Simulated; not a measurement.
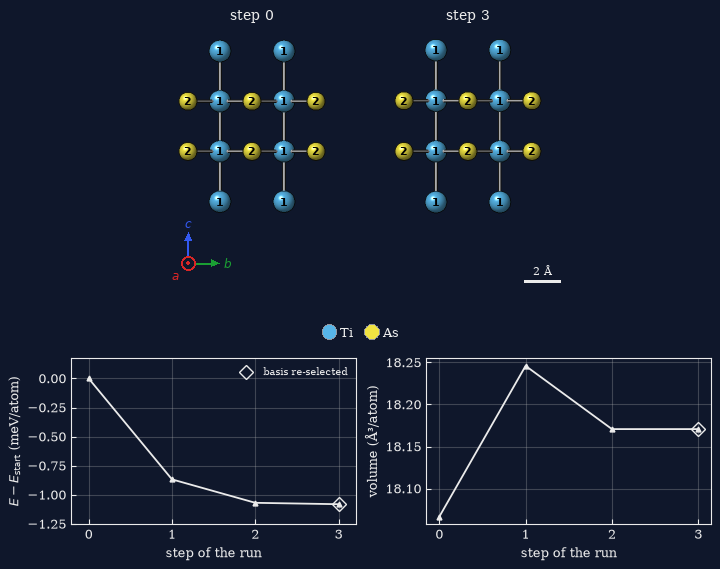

First and last geometry of a relaxation of crystalline TiAs (a generated structure, set up in P4/mmm), with the history of the run. The picture is a ball-and-stick view of the cell of the calculation, seen along the a axis.

The run lets cell and atoms move.

Level of theory: Kohn-Sham DFT of a periodic cell, PBE with D3(BJ), built-in PAW.

The input:
```yaml
crystal:
  lattice:
    - [3.58633, 0.0, 0.0]
    - [0.0, 3.58633, 0.0]
    - [0.0, 0.0, 2.80932]
  atoms:
    - { symbol: Ti, position: [0.0, 0.0, 0.0] }
    - { symbol: As, position: [0.5, 0.5, 0.0] }
hamiltonian:
  xc: pbe
  pseudopotentials: { kind: paw }
  dispersion: d3bj
kpoints:
  mp_grid: { grid: [8, 8, 9] }
scf:
  occupations: { method: fermi_dirac, width: 0.05 }
output:
  forces: true
  stress: true
  eigenvalues: true
relax:
  f_tol: 0.01
  max_steps: 40
  cell: { stress_tol: 0.05 }
```

Launched with:
```bash
dft run input.yaml --threads 2 --pin off --max-ram 5632MiB --backend cpu --events-out ev --progress --plain --runs-dir out
```

### Read the history and describe the run.

It converged. Over 2 accepted moves (3 points after the start) the energy falls by 1.1 meV per atom. All forces vanish by symmetry, so only the cell relaxes. The pressure goes from 0.20 to 0.00 GPa. At 1 point the geometry stayed and the basis and grid were re-selected for the new cell (energy shift of less than 0.05 meV per atom at most each time). No atom moves by more than 0.005 Å relative to the cell. Cell: a = b 3.586 → 3.580 Å (−0.2 %), c 2.809 → 2.836 Å (+1.0 %). Volume +0.6 %. Some distances before and after: Ti1–Ti1 2.809 → 2.836 Å, Ti1–As2 2.536 → 2.531 Å. The space group stays P4/mmm (No. 123). The run took 6.6 s on 2 threads of Arm Neoverse V1 (shared host), peak memory 0.36 GiB.
